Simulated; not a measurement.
## Single-point calculation of SiH2Cl

- system: SiH2Cl, multiplicity 2
- method: B3LYP/def2-TZVPP, UKS

The geometry was optimised with B3LYP/def2-SVP.

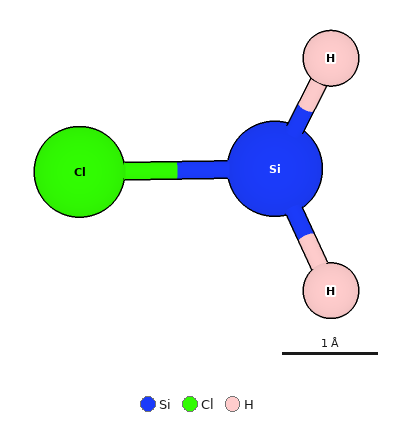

The structure as given in the input (ball-and-stick view, seen on its broad side). Bond lengths as drawn: Cl–Si 2.08 Å and H–Si 1.50 Å.

The input:
```yaml
crystal:
  periodic: [false, false, false]
  atoms:
    - {symbol: Si, position_ang: [-0.113002, 0.019982, -0.032974]}
    - {symbol: Cl, position_ang: [1.862233, -0.523962, 0.341095]}
    - {symbol: H, position_ang: [-0.547991, -0.592180, -1.325874]}
    - {symbol: H, position_ang: [-0.200441, 1.510961, -0.102846]}
basis:
  gaussian:
    orbitals: def2-TZVPP
magnetization:
  spin_polarized: true
  initial_magnetization: 1
hamiltonian:
  xc: {name: B3LYP}
```

Run on 1 thread of Arm Neoverse V2, 24 GiB of memory available, shared host.

Launch command:
```bash
dft run molecule.yaml --threads 1 --pin off --max-ram 3480MiB --events-out events.jsonl --progress --plain --runs-dir runs
```

The program's output:
```
Functional definition: B3LYP
  name "B3LYP"
  parameter a0 = 0.2
  parameter ax = 0.72
  parameter ac = 0.81
  exchange = (1 - a0 - ax)*slater_x + ax*b88_x + a0*exact_x
  correlation = (1 - ac)*vwn_rpa_c + ac*lyp_c
722 factors; their error is unknown
mean field evaluation 1: about -20433.7290 eV, gradient 9.1e0 eV
mean field evaluation 2: about -20434.0573 eV, gradient 6.7e0 eV
mean field evaluation 4: about -20434.2342 eV, gradient 5.0e-1 eV
mean field evaluation 8: about -20434.2690 eV, gradient 8.5e-2 eV
mean field evaluation 16: about -20434.2690 eV, gradient 3.4e-5 eV
mean field -20434.26904220 eV, -750.9455364558 hartree, gradient 3.4e-5 eV, S^2 0.751856; 0 other end points of the search recorded, 0 dependent functions left out
reference -20434.26925539 eV, -750.9455442905 hartree; 17, 16 occupied and 95, 96 virtual orbitals, 722 factors
Total energy: -20434.26925539 eV, -750.9455442905 hartree
```

Summary:

```csv
quantity,value
outcome,converged
total energy,−750.945544 hartree
basis functions,112
⟨S²⟩,0.752
SCF solution under orbital rotations,stable
wall time,2.4 s
peak memory,0.19 GiB
```
